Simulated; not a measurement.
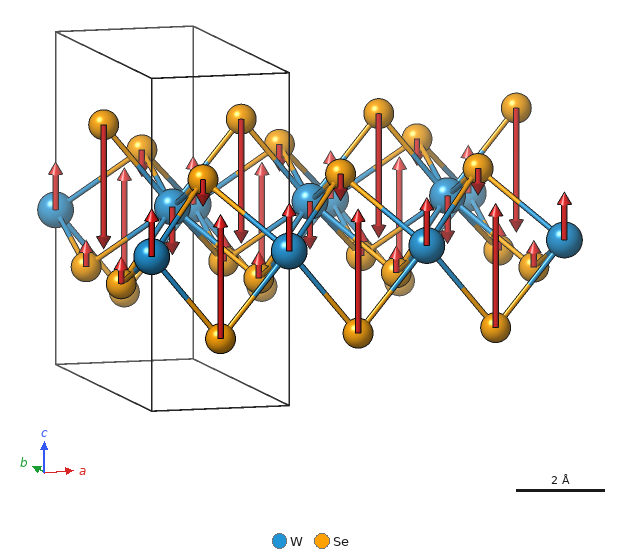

This is a relaxation of a crystal of WSe₃ (a generated structure, set up in Pmmn) (coarse preliminary run). The starting structure is drawn; red arrows show the displacements (the part carried along by the change of the cell is left out), magnified 20 times.

A ball-and-stick model of the cell of the calculation, repeated 3 × 1 × 1 with one cell outlined, seen slightly off an axis.

All numbers below come from DFT PBE, scalar-relativistic, plane waves, PAW. Set-up: plane-wave cutoff 420 eV; k-point mesh 6 × 2 × 2; occupations gaussian; smearing width 0.1 eV; no spin polarisation; cell and atoms relaxed; force threshold 0.04 eV/Å; at most 70 steps.

### What did the optimiser do to the structure, and how much energy did it gain?

The energy falls by 4.9 meV per atom in 5 accepted moves (7 points after the start). Largest force component: 0.082 eV/Å at the start, 0.012 eV/Å at the end. The pressure goes from 0.18 to 0.06 GPa. The line search rejected the trial step at point 1 of the run, counted from 0. The SCF was repeated once at an unchanged geometry on a basis and grid sized afresh for the cell, which shifted the energy by 0.1 meV per atom at most. The largest moves relative to the cell, 0.14 Å, are those of Se atoms. By element the largest moves are Se 0.14 Å, W 0.06 Å. Cell: a 3.263 → 3.343 Å (+2.5 %), b 7.914 → 7.857 Å (−0.7 %), c 7.660 → 7.888 Å (+3.0 %). Volume +4.7 %. Some distances before and after: Se–W 2.651 → 2.646 Å. Among the angles between lasting bonds that change: W–Se–W 76.0° → 78.3°, W–Se–W 79.7° → 82.0°. The space group stays Pmmn (No. 59).

Limits of the set-up: the k-point mesh may be coarse for a cell with partly filled bands.

Timing: the PBE cell relaxation behind this (8 atoms in its input) took 95 s of wall time on one thread of Arm Neoverse V2, with a peak memory of 0.54 GiB. Launch command: `dft run input.yaml --threads 1 --pin off --max-ram 2560MiB --backend cpu --events-out ev --progress --plain --runs-dir out`. The host was shared, so the time is rough. The program was a development build.
